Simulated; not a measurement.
System: ThS, space group Fm-3m (No. 225).

Starting cell:
```
CELL_PARAMETERS angstrom
0.00000 2.86133 2.86133
2.86133 0.00000 2.86133
2.86133 2.86133 0.00000
ATOMIC_POSITIONS crystal
Th 0.50000 0.50000 0.50000
S 0.00000 0.00000 0.00000
```

Calculation: periodic Kohn-Sham DFT of a crystal at fixed atoms, scaled to the stated factor times the given cell; pressure positive in compression, energy less spherical unpolarised free atoms. Level: LDA, no spin-orbit coupling.

```json
{"setting": "method", "value": "all-electron LAPW"}
{"setting": "relativity", "value": "scalar"}
{"setting": "k mesh", "value": "10×10×10"}
{"setting": "occupations", "value": "Fermi–Dirac"}
{"setting": "smearing width", "value": "0.05 eV"}
{"setting": "basis error target", "value": "0.25 (meV/atom)"}
{"setting": "nucleus", "value": "Gaussian"}
```

V(given) is 23.43 Å³/atom.

Describe the result: the energy less free atoms and pressure against V/V(given). The V/V(given) takes the values 0.941, 0.970, 1.000, 1.030, 1.060.

The energy less free atoms rises from −8.3809 eV/atom at V/V(given) 0.941 to −8.2803 eV/atom at 1.060. The pressure falls from 1.6 GPa at V/V(given) 0.941 to −11.6 GPa at 1.060, and changes sign near 0.952. The volume at zero pressure from a fit of the pressures is 22.3 Å³/atom. The bulk modulus from that fit is 135 GPa.

```csv
V/V(given),energy less free atoms (eV/atom),pressure (GPa)
0.941,-8.3809,1.6
0.970,-8.3784,-2.6
1.000,-8.3592,-6.1
1.030,-8.3257,-9.1
1.060,-8.2803,-11.6
```

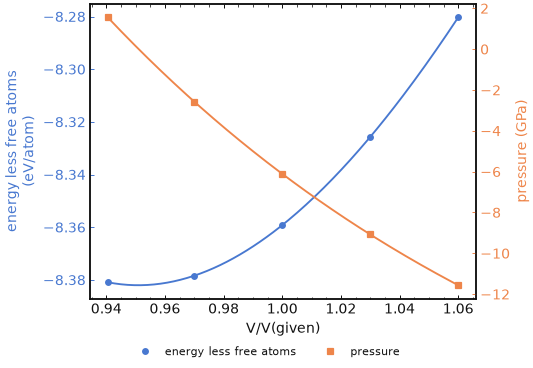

Keep in mind: no spin-orbit coupling on heavy atoms.

Cost: 5 timed runs behind this (inputs of 2 atoms) took 10 to 19 s of wall time each (median 13 s), on one thread (processor not recorded). The program was a development build.
